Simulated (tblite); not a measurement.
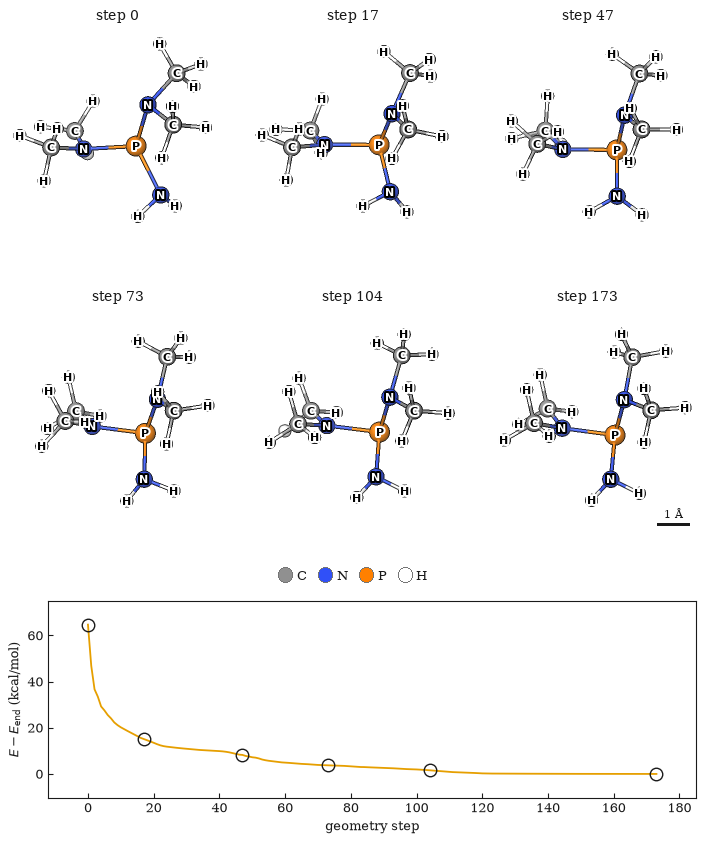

Frames of a relaxation of C4H14N3P, marked on the history of the run. A ball-and-stick model, seen at a tilt.

Method: GFN2-xTB geometry optimisation, gas phase in tblite. 

> Describe the path.

The energy falls by 64.7 kcal/mol in 173 geometry steps. The largest moves after the best rigid fit, 1.61 Å, are those of H atoms. Largest moves by element: H 1.61 Å, N 0.67 Å, P 0.54 Å, C 0.48 Å. Some distances before and after: N–P 1.778 → 1.722 Å, N–P 1.749 → 1.697 Å, C–H 1.131 → 1.096 Å, C–N 1.410 → 1.443 Å. Bond angles that change, for instance: N–P–N 116.3° → 96.3°, N–P–N 113.4° → 95.8°, P–N–C 105.4° → 122.0°. Groups turn about C–N by about 55°, C–N by about 55°. Cost: 1.1 s on 1 thread of Arm Neoverse V2, with other jobs on the host. From step 0 to 17: P and H atoms move most (0.50 Å), energy −49.6 kcal/mol. From step 17 to 47: an H atom moves most (0.74 Å), energy −6.85 kcal/mol. From step 47 to 73: an H atom moves most (0.50 Å), energy −4.52 kcal/mol. From step 73 to 104: H atoms move most (0.54 Å), energy −2.15 kcal/mol. From step 104 to 173: an H atom moves most (0.56 Å), energy −1.58 kcal/mol.
